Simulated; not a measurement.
## What other settings do to the phonons of SnSe2 monolayer (2H)

Which inputs matter for the phonons of SnSe2 monolayer (2H), and which break the run?

Program: an electronic-structure code. Level of theory: DFT PBE, scalar-relativistic, plane waves, PAW; PAW set soft_1. Results are calculated unless marked as measured.

**1. Set-up**

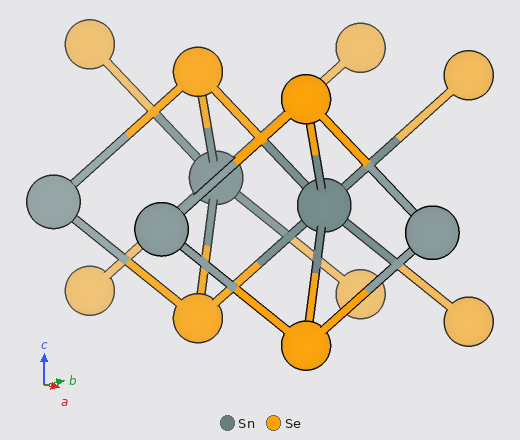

The cell as given, slightly off an axis (tin teal, selenium orange). 2×1×1 cells are drawn. Some periodic images of atoms are drawn too.

The cell holds 3 atoms: 1 Sn and 2 Se. Its edges and angles: a = 3.794 Å, b = 3.794 Å, c = 30.460 Å, α = 90.0°, β = 90.0°, γ = 120.0°. It derives from SnSe2. Vacuum lies along c.

**2. Linear response at the zone centre**

The cell comes from relaxations at this level that are not shown. The zone centre comes first: it holds the modes that light can see, as far as symmetry allows. No field response is asked, and the gap on the mesh is small against the smearing.

File input.yaml:

```yaml
crystal:
  lattice:
    - [3.7941949, 0.0, 0.0]
    - [-1.89709745, 3.2858691703, 0.0]
    - [0.0, 0.0, 30.46]
  atoms:
    - { symbol: Sn, position: [0.3333333333, 0.6666666667, 0.3282994091] }
    - { symbol: Se, position: [0.6666666667, 0.3333333333, 0.384945277] }
    - { symbol: Se, position: [0.6666666667, 0.3333333333, 0.2716535412] }
  periodic: [true, true, false]
kpoints:
  mp_grid: { grid: [12, 12, 1] }
hamiltonian:
  xc: pbe
  pseudopotentials: { kind: paw, paw: { folder: soft_1 } }
scf:
  occupations: { method: gaussian, width: 0.1 }
output:
  eigenvalues: true
phonons:
  method: dfpt
```

Command:

```sh
$ dft run input.yaml --threads 4 --pin off --max-ram 16384MiB --backend cpu --events-out ev --progress --plain --runs-dir out
```

Numbers of over 12 decimals in the logs are rounded to 6 here.

Output:

```text
Warning: crystal.symmetry: narrowed to the stabiliser of the run's FFT grids — unitary ops 12 → 6. A phonons.method: dfpt run fills in the rows of the dynamical matrix that it does not solve by its symmetry operations, which is exact only for operations that map its FFT grids onto themselves: filled in by any other, the frequencies could depend on the order in which like atoms are typed, or, by more than the grids' own error, on where the crystal sits among the grids' points. Excluded: 6 operations. The run can therefore solve more perturbations, solve them on more k-points, or both, and cost more. [rest of the remark cut]
Engine: dft, aarch64-unknown-linux-gnu
Pseudopotentials: kind: paw
Pseudopotential: Sn, paw, valence charge 14, recommended cutoff 420 eV (normal), soft_1/Sn.paw
Pseudopotential: Se, paw, valence charge 16, recommended cutoff 420 eV (normal), soft_1/Se.paw
Functional definition: PBE
  parameter kappa = 0.804
  parameter beta = 0.066725
  exchange = pbe_x(kappa = kappa, mu = beta*pi^2/3)
  correlation = pbe_c(beta = beta)
Crystal: 3 atoms, lattice volume = 379.752 Å³
Basis set: ecut = 420 eV, 7445 PW (Γ), exchange–correlation on 54×54×432 points (8 copies of the dense FFT grid, shifted against one another)
Bands: 28, of which v1, the nominal top of the filled ones, is band 23 counted from 1 (22 counted from 0)
Symmetry: 12 space group operations
k-points: 43 of 144 (irreducible under 2 space group operations, time reversal used)
Non-local potential: Sn, projectors of the file, l = 0: 2, l = 1: 2, l = 2: 2, l = 3: 1
Non-local potential: Se, projectors of the file, l = 0: 2, l = 1: 2, l = 2: 3, l = 3: 1
PAW form: soft (Blöchl's): semilocal exchange-correlation on the pseudo side does not see the compensation charge
PAW one-centre angular grid: Sn, 590 points (default); XC on 64 Gauss nodes
PAW one-centre angular grid: Se, 590 points (default); XC on 64 Gauss nodes
Initial density: superposition of atomic densities (neutral atoms: chi_scale 0, normalization atom)
Initial wavefunctions: pseudopotential atomic-orbital guess
Functional: x = pbe(κ = 0.804, μ = 0.219515), c = pbe(β = 0.066725)
iter 1 solved again at ethr=2.96e-3 eV; its pass at ethr=3.10e-3 eV (dr2=1.36e0 eV) is discarded
SCF iter   1: F=—  HF=-16963.075478 eV  |F-HF|=—  |Δ(HF+E_count)|=         —  Δρ=1.40e-2  dr2=1.38e0  ethr=2.96e-3  ⟨swp⟩=1.1  Hψ=9370  notcnv=0
preconditioner: auto → Resta (q_TF=auto, 1.919 Å⁻¹)  ε∞=1.6  [insulator: Δε(μ)=0.372 eV  Ē_g=9.545 eV  σ=0.100 eV  W_gap=0.99  n_scr=24 (ndim 8)  ℏωp=7.6 eV  f_vac=0.762  D(μ)=0.01/eV (n_scr^D=0)  ε∞_Penn≈1.6  vacuum switching on, ρ_ref=6.6e-3 e/Å³]
SCF iter   2: F=—  HF=-16962.734780 eV  |F-HF|=—  |Δ(HF+E_count)|=   3.41e-1  Δρ=6.00e-3  dr2=2.14e-1  ethr=2.96e-3  ⟨swp⟩=4.1  Hψ=2260  notcnv=0
preconditioner: auto → LDOS  [insulator: Δε(μ)=0.145 eV  Ē_g=9.278 eV  σ=0.100 eV  W_gap=0.53  n_scr=24 (ndim 8)  ℏωp=7.6 eV  f_vac=0.764  D(μ)=0.78/eV (n_scr^D=4)  ε∞_Penn≈1.7  β→1.0]
SCF iter   3: F=—  HF=-16962.712104 eV  |F-HF|=—  |Δ(HF+E_count)|=   2.27e-2  Δρ=2.63e-3  dr2=8.27e-2  ethr=4.65e-4  ⟨swp⟩=4.2  Hψ=3220  notcnv=0  defer=35
SCF iter   4: F=—  HF=-16962.696388 eV  |F-HF|=—  |Δ(HF+E_count)|=   1.57e-2  Δρ=7.01e-4  dr2=4.17e-3  ethr=1.80e-4  ⟨swp⟩=3.1  Hψ=1872  notcnv=0  defer=35
SCF iter   5: F=—  HF=-16962.695794 eV  |F-HF|=—  |Δ(HF+E_count)|=   5.94e-4  Δρ=1.49e-4  dr2=5.05e-5  ethr=9.07e-6  ⟨swp⟩=3.1  Hψ=1908  notcnv=0  defer=35
SCF iter   6: F=—  HF=-16962.695819 eV  |F-HF|=—  |Δ(HF+E_count)|=   2.48e-5  Δρ=5.11e-5  dr2=7.03e-6  ethr=1.10e-7  ⟨swp⟩=3.3  Hψ=2581  notcnv=0  defer=35
SCF iter   7: F=—  HF=-16962.695828 eV  |F-HF|=—  |Δ(HF+E_count)|=   9.56e-6  Δρ=7.15e-6  dr2=1.26e-7  ethr=1.53e-8  ⟨swp⟩=3.8  Hψ=2502  notcnv=0  defer=35
SCF iter   8: F=—  HF=-16962.695869 eV  |F-HF|=—  |Δ(HF+E_count)|=   4.03e-5  Δρ=1.59e-6  dr2=6.79e-9  ethr=2.74e-10  ⟨swp⟩=3.5  Hψ=2653  notcnv=0  defer=35
SCF iter   9: F=—  HF=-16962.695869 eV  |F-HF|=—  |Δ(HF+E_count)|=   1.78e-8  Δρ=4.04e-7  dr2=5.78e-10  ethr=1.48e-11  ⟨swp⟩=2.9  Hψ=2128  notcnv=0  defer=35
SCF iter  10: F=—  HF=-16962.695869 eV  |F-HF|=—  |Δ(HF+E_count)|=  1.09e-11  Δρ=4.59e-8  dr2=1.75e-11  ethr=1.26e-12  ⟨swp⟩=3.4  Hψ=2610  notcnv=0  defer=35
SCF iter  11: F=-16962.695869 eV  HF=-16962.695869 eV  |F-HF|=1.46e-11  |Δ(HF+E_count)|=  1.49e-10  Δρ=8.87e-9  dr2=6.06e-13  ethr=1.00e-12  ⟨swp⟩=19.1  Hψ=8375  notcnv=0
SCF 1 converged in 11 iterations: F = -16962.695869 eV  dr2 = 6.06e-13
  greatest PAW one-centre occupation: 1.000 electrons in one spin orbital (limit 2), on the Se atom at site 2 (counted from 0), in its partial waves of l = 2
DFPT response loops at Γ: preconditioner auto → none (partly filled bands, converged f_vac=0.765); β = 0.50; Broyden in place of MSR1
SCF converged after 11 iterations
Free energy (F): -16962.695869 eV
Harris-Foulkes:  -16962.695869 eV  (|F-HF|=1.46e-11)
Internal energy: -16962.692433 eV  (E = F + TS)
E sigma→0 (E₀):  -16962.694151 eV
Entropy (-TS):   -0.003436 eV (-1.145 meV/atom)
Fermi energy:    -5.630714 eV
--- Per-component energies (eV) ---
  E_band       = -1503.643226
  E_kinetic    = 387.968728
  E_local      = -96599.422673  (includes V_loc(G=0)·N_el)
  E_nonlocal   = -563.622592
  E_hartree    = 48116.531055
  E_xc         = -294.273994
  E_vxc        = -258.680410  (∫ρ·V_xc dr)
  E_paw        = -8631.542356  (= ΣΔE_a)
  E_vpaw       = -702.947849  (= ΣTr[D̂ρ^β])
  E_aug_tail   = -0.000443  (compensation charges beyond the density's cutoff)
  E_ewald      = 40621.669842
  E_smearing   = -0.003436  (= −TS)
  E_closure    = -0.000000  (closes the sum)
  Σ components = -16962.695869   (vs F -16962.695869, Δ=0.00e0)
--- Band table (eV; the first three rows and the last of 43) ---
  k-point 0: bands = [... 19 lower, -6.4592, -6.4592, -5.6543, -5.6543, -5.1513, -2.1124, -1.5615, -1.5615, ... 1 higher]
  k-point 1: bands = [... 19 lower, -7.1121, -6.5941, -6.0575, -5.7092, -4.6856, -1.8724 (-1.8724°), -1.7108 (-1.7108°), -1.4129, ... 1 higher]
  k-point 2: bands = [... 19 lower, -7.4919, -6.9208, -6.6825, -5.8522, -4.3392, -2.3351, -1.0983 (-1.0982°), -1.0459, ... 1 higher]
  k-point 42: bands = [... 19 lower, -9.2137, -9.0609, -7.3834, -6.1420, -4.7240, -2.8040, -0.7210, -0.1937, ... 1 higher]
  ° read free of the cell's end (the report's vacuum.weakly_bound_levels)
--- Phonons (Γ-DFPT): 6 representative perturbations + reference, on 43 of 144 k-points (Σ response iterations 23) ---
  ASR residual: 1.059e-4 → 0.000e0 eV/Å²; symmetrization residual: 5.053e-5 eV/Å²
  The last average, over the group as it would stand without the narrowing to the FFT grids, took up to 8.089e-6 eV/Å² of the zone centre's force constants
  ASR residual per site (eV/Å²): 1.06e-4 1.66e-6 4.11e-5
  Γ frequencies (cm⁻¹): -85.33 -85.33 0.00 0.00 0.00 130.19 130.19 199.13 229.71
  non-analytic LO–TO correction: not included (Born effective charges unavailable; polar crystals: no LO–TO splitting at Γ)
```

The job ended after 1.7 min (4 threads of Arm Neoverse V1, shared host; peak memory 1.8 GiB; 6.5 min of CPU time).

This step gave:

- gap on the k-mesh: 0.02475 eV
- sum-rule residual before enforcement: 1.06e-4 eV/Å²
- point group: -6m2
- area per atom: 4.156 Å²
- highest optical mode at the zone centre (no LO-TO term): 229.7 cm⁻¹
- lowest optical zone-centre mode: -85.33 cm⁻¹

Without the LO-TO term. Patterns of degenerate modes are one choice out of their space. The modes at Γ (shares of kinetic energy by element, %) (negative means imaginary):

```
mode  frequency (cm⁻¹)  symmetry  Sn %  Se %
   1             -85.3       E''     0   100
   2             -85.3       E''     0   100
   3               0.0  acoustic    43    57
   4               0.0  acoustic    43    57
   5               0.0  acoustic    43    57
   6             130.2        E'    57    43
   7             130.2        E'    57    43
   8             199.1       A1'     0   100
   9             229.7      A2''    57    43
```

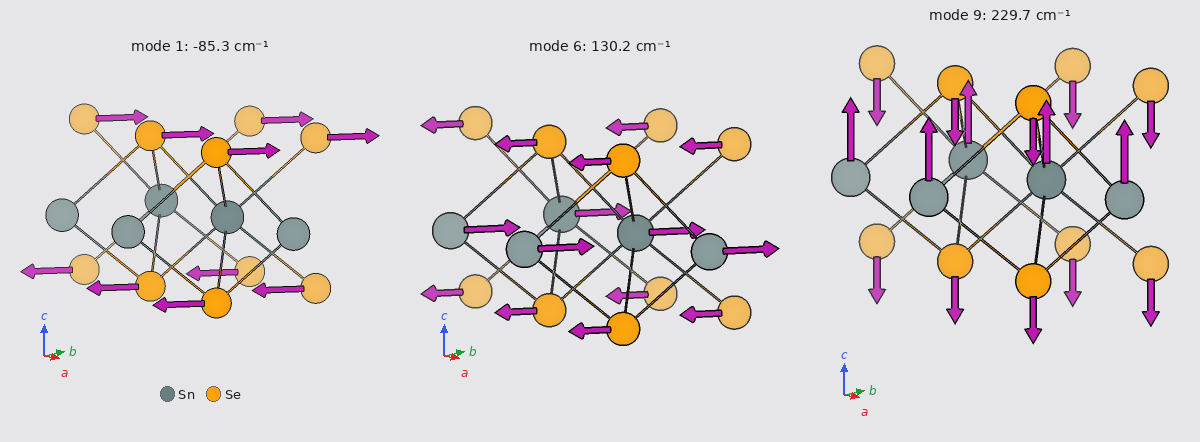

Displacement patterns of modes 1, 6 and 9 at Γ; arrows are exaggerated. 2×1×1 cells are drawn. Some periodic images of atoms are drawn too.

Before it was imposed, the acoustic sum rule was missed by 1.1e-4 eV/Å². Small misses are needed for a sound result but don't prove that mesh and cutoff are converged. The lowest optical mode is imaginary, 85.3i cm⁻¹, so the energy falls along it.

**3. Response at finite wavevector**

Stability and thermal properties need the whole zone. Linear response on a 3×3×1 q mesh gives force constants as far as a supercell of that size would.

input.yaml: that of step 2 with these lines changed.

```diff
@@ -21 +21,10 @@
   method: dfpt
+  qmesh: [3, 3, 1]
+  temperatures: { t_max: 1000, t_step: 50 }
+  qpath:
+    path:
+      - [0.0, 0.0, 0.0]
+      - [0.5, 0.0, 0.0]
+      - [0.33333333, 0.33333333, 0.0]
+      - [0.0, 0.0, 0.0]
+    npoints: 10
```

Output:

```text
[...]
Crystal: 3 atoms, lattice volume = 379.752 Å³
Basis set: ecut = 420 eV, 7445 PW (Γ), exchange–correlation on 54×54×432 points (8 copies of the dense FFT grid, shifted against one another)
Bands: 28, of which v1, the nominal top of the filled ones, is band 23 counted from 1 (22 counted from 0)
Symmetry: 12 space group operations
k-points: 19 of 144 (irreducible under 6 space group operations, time reversal used)
[...]
SCF iter  11: F=-16962.695869 eV  HF=-16962.695869 eV  |F-HF|=9.46e-11  |Δ(HF+E_count)|=  1.67e-10  Δρ=9.18e-9  dr2=4.89e-13  ethr=1.00e-12  ⟨swp⟩=18.7  Hψ=3781  notcnv=0
SCF 1 converged in 11 iterations: F = -16962.695869 eV  dr2 = 4.89e-13
[...]
NSCF: frozen V_eff on 19 k-points
WARN: eigensolver did not converge in 19 slots of this pass, the one above among them; of largest residual over every band (k=16): 1 band(s) unlocked (lowest unlocked band 27, counted from 0; max residual 4.32e-2 eV among the unlocked bands, 4.32e-2 eV over every band); of lowest unlocked band (k=0): band 27
[...]
DFPT response loops at q = (0, 0, 0) (fractional): preconditioner auto → none (partly filled bands, converged f_vac=0.765); β = 0.50; Broyden in place of MSR1
[...]
SCF converged after 11 iterations
Free energy (F): -16962.695869 eV
[...]
Internal energy: -16962.692433 eV  (E = F + TS)
E sigma→0 (E₀):  -16962.694151 eV
Entropy (-TS):   -0.003436 eV (-1.145 meV/atom)
Fermi energy:    -5.630714 eV
[...]
--- Band table (eV; the first three rows and the last of 19) ---
  k-point 0: bands = [... 19 lower, -6.4592, -6.4592, -5.6543, -5.6543, -5.1513, -2.1124, -1.5615, -1.5615, ... 1 higher]
  k-point 1: bands = [... 19 lower, -7.1121, -6.5941, -6.0575, -5.7092, -4.6856, -1.8724 (-1.8724°), -1.7108 (-1.7108°), -1.4129, ... 1 higher]
  k-point 2: bands = [... 19 lower, -7.4919, -6.9208, -6.6825, -5.8522, -4.3392, -2.3351, -1.0983 (-1.0982°), -1.0459, ... 1 higher]
  k-point 18: bands = [... 19 lower, -9.2776, -8.9907, -7.9517, -5.9865, -4.8199, -3.2363, 0.0239, 0.1388, ... 1 higher]
  ° read free of the cell's end (the report's vacuum.weakly_bound_levels)
--- Phonons (Γ-DFPT): 6 representative perturbations + reference (Σ response iterations 22) ---
  ASR residual: 9.234e-5 → 0.000e0 eV/Å²; symmetrization residual: 2.965e-5 eV/Å²
[...]
ASR residual per site (eV/Å²): 9.23e-5 1.13e-5 2.31e-5
  Γ frequencies (cm⁻¹): -85.33 -85.33 0.00 0.00 0.00 130.19 130.19 199.13 229.71
--- Phonons (arbitrary-q DFPT): 3 irreducible q on the 3×3×1 mesh ---
  q = [0.0000, 0.0000, 0.0000] (star 1, of the zone-centre solve; hermiticity 4.51e-6, symmetrization 4.15e-12, taken by the last average 4.78e-7): -85.33 -85.33 -0.00 0.00 0.00 130.19 130.19 199.13 229.71
  q = [0.0000, 0.3333, 0.0000] (star 6, 9 solved perturbations on 78 of 144 k-point pairs; hermiticity 3.45e-6, symmetrization 4.27e-10, taken by the last average 1.25e-6): -66.83 11.87 62.47 104.33 121.47 130.50 163.22 163.72 205.78
  q = [0.3333, 0.3333, 0.0000] (star 2, 6 solved perturbations in 327 linear systems a pass and spin channel, the states on 78 of 144 k-point pairs; hermiticity 4.40e-6, symmetrization 7.29e-7, taken by the last average 1.72e-6): 40.61 102.33 108.53 112.71 117.88 130.90 139.86 150.08 201.61
  sum rule: each row above includes the acoustic sum rule's correction from the zone centre's row sums; it moved no ω² by more than (0.46 cm⁻¹)²
  mesh force constants: q→R imaginary residual 0.00e0; ASR residual 9.234e-5 → 0.000e0 eV/Å²; symmetrization residual 7.994e-15 eV/Å²
  interpolated dispersion: 31 rows × 9 modes
  density of states and harmonic sums: on the 21×21×1 q-mesh, interpolated from the force constants of a 3×3×1 supercell (no non-analytic term)
  largest difference from the sums on the solved wave vectors: F 3.11e-2 eV, S 3.49e-5 and C_V 3.56e-6 eV/K
  zero-point energy: 0.059967 eV/cell   skipped modes (ω ≤ 0): 62, of them read as no rigid motion or as one in doubt: 59 (1.202e0 modes/cell left out, lowest -85.33 cm⁻¹)   left out of the sums: 1.34e-1 of the cell's modes: C_V's classical limit lies that fraction below 3 k_B per atom; for a crystal, a wire or a layer, F and S can be off by more, and a phonons.interpolated_qmesh denser along its periods is the remedy for the sampling
```

It took 7.5 min on 4 threads; peak memory 2.3 GiB.

This step gave:

| Item | Value |
| --- | --- |
| sum-rule residual before enforcement | 9.23e-5 eV/Å² |
| lowest frequency on the path | -85.33 cm⁻¹ |
| highest frequency on the path or at a solved wavevector | 229.7 cm⁻¹ |
| lowest mode on the q mesh (acoustic modes at Γ apart) | -85.33 cm⁻¹ |

Frequencies (cm⁻¹) solved at each irreducible wavevector; negative means imaginary. Frequencies by wavevector, by row:

```
q in reciprocal lattice units  star  mode 1  mode 2  mode 3  mode 4  mode 5  mode 6  mode 7  mode 8  mode 9
                        0 0 0     1   -85.3   -85.3       0       0       0   130.2   130.2   199.1   229.7
                   0 0.3333 0     6   -66.8    11.9    62.5   104.3   121.5   130.5   163.2   163.7   205.8
              0.3333 0.3333 0     2    40.6   102.3   108.5   112.7   117.9   130.9   139.9   150.1   201.6
```

Symmetry leaves 3 wavevectors to solve. The lowest mode among them, the acoustic zeros apart, lies at Γ and is imaginary, 85.3i cm⁻¹, so the energy falls along it.

(Continued in part 2 of 2.)

[Logs are printed without paths, hosts, clocks, repeated set-up lines and the standing remarks that a program may print on its own settings, such as how far it seeks lower states.]

[Hosts, paths, dates, database ids (printed as entryN), source tags and the programs' standing remarks are cut or masked in the printed files.]
